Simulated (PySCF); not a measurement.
# C4H13P3Si (SMILES CC[C@H](C)p1[pH]p1[SiH3]): what the fields show

```csv
atom,x (Å),y (Å),z (Å)
C,-2.8872,0.2477,0.8618
C,-1.6441,-0.3850,0.2484
C,-0.6534,0.6477,-0.2931
C,-1.1929,1.4345,-1.4834
P,0.9179,-0.2427,-0.8338
P,2.3388,1.2740,-0.2185
P,1.8907,-0.4188,1.1013
Si,3.4654,-1.9333,0.5390
H,-3.4716,0.7729,0.1108
H,-2.6090,0.9531,1.6420
H,-3.5171,-0.5212,1.3032
H,-1.9340,-1.0631,-0.5595
H,-1.1339,-0.9800,1.0142
H,-0.3834,1.3442,0.5140
H,-0.4275,2.1112,-1.8639
H,-1.4810,0.7564,-2.2854
H,-2.0591,2.0254,-1.1952
H,3.4187,0.7220,-0.9195
H,3.5617,-2.1078,-0.9152
H,3.0483,-3.1745,1.1882
H,4.7440,-1.4456,1.0647
```

Geometry: GFN2-xTB.

These are results of PBE0/pcSseg-1, SCF density, gas phase, non-relativistic in PySCF 2.14.0, not measurements.

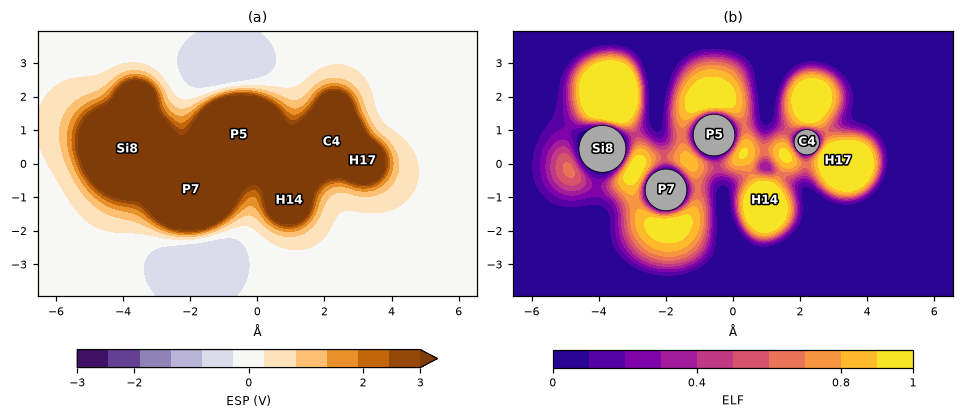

Figure 1. (a) electrostatic potential; (b) ELF on the plane of atoms P5, P7 and Si8. Grey discs cover the atomic cores in the ELF map.

Read the bonding off the picture.

- The plane passes through C, P, Si and H nuclei.
- P–P (2.17 Å): the ELF peaks at about 0.85 between the atoms, as expected for a covalent bond.
- Si–P (2.26 Å): the ELF peaks at about 0.95 between the atoms, as expected for localised, covalent bonding.
- C–H (1.09 Å): the ELF climbs to about 1 towards the hydrogen, as it does in any bond to H; an ordinary covalent bond to hydrogen.
- The ELF also peaks beside P7 and P5, away from the bonds: lone-pair regions.
- In this plane, outside the dense part of the molecule, the potential is most negative (−0.8 V) near P7.

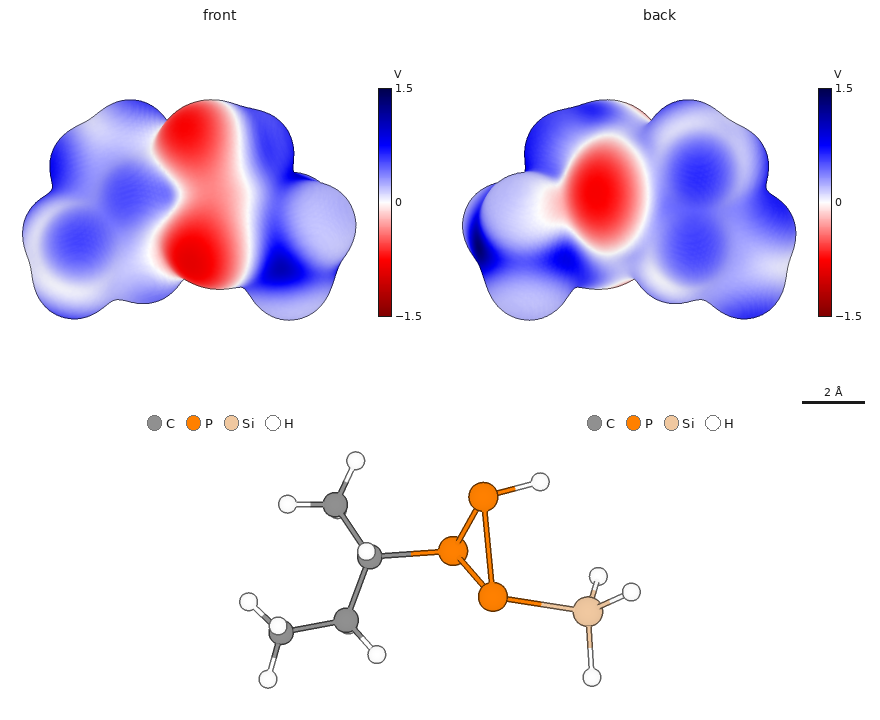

Figure 2. The molecular electrostatic potential painted on the density surface at 0.002 e/bohr³, seen from the front and from behind; red is negative and blue positive. The bare structure is drawn below in the same view.

Describe the electrostatic potential map.

The most negative region (about −0.8 V) lies over P7, the most positive (about +1.1 V) over Si8.

Run time: the PBE0/pcSseg-1 NMR shielding run behind this (21 atoms in its input) needed 55 s (wall time) on one thread of Arm Neoverse V2, with a peak memory of 1.1 GiB. The host was shared, so the time is rough.
